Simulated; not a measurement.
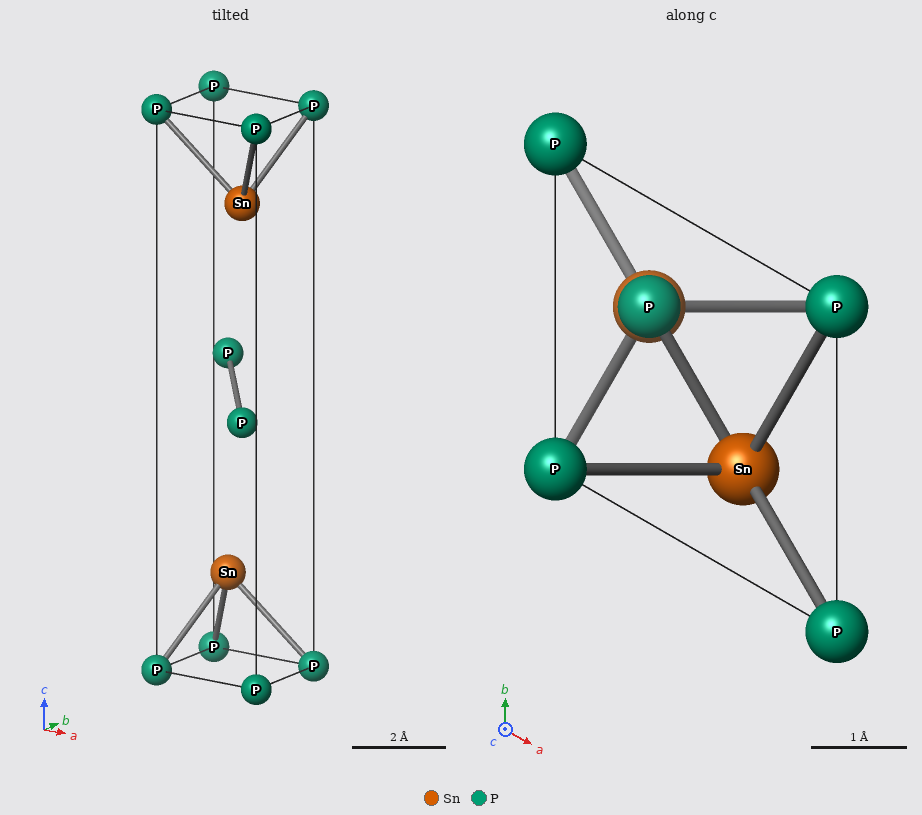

The figure gives a ball-and-stick picture of the atoms, viewed slightly off an axis and along the c axis. The parallelepiped is the conventional unit cell.

Q: Formula?

A: Sn₂P₃. The cell holds 2 Sn, 3 P, counting shared atoms by their share.

Q: Which of the Bravais lattices applies?

A: Primitive hexagonal lattice; the crystal system is trigonal.

Q: Which of the 230 space groups is it?

A: P-3m1 (No. 164), with Sn on 2d, P on 1a and P on 2d.

Q: To which atoms is each Sn bonded?

A: Three P in a trigonal pyramidal arrangement at about 2.8 Å.

Q: What is the topology of the bonding, in broad terms?

A: The contacts within bonding distance build Sn2P and P layers parallel to (001).

The structure was taken from a textbook structure type filled with these elements (whether it is the usual form wasn't checked). Relaxation method: unnamed code, DFT PBE, scalar-relativistic, plane waves, PAW.

Time and hardware: the PBE cell relaxation behind this (5 atoms in its input) needed 36 s (wall time) on one thread of Arm Neoverse V1, with a peak memory of 0.48 GiB. The host was shared with other jobs. The program was a development build.
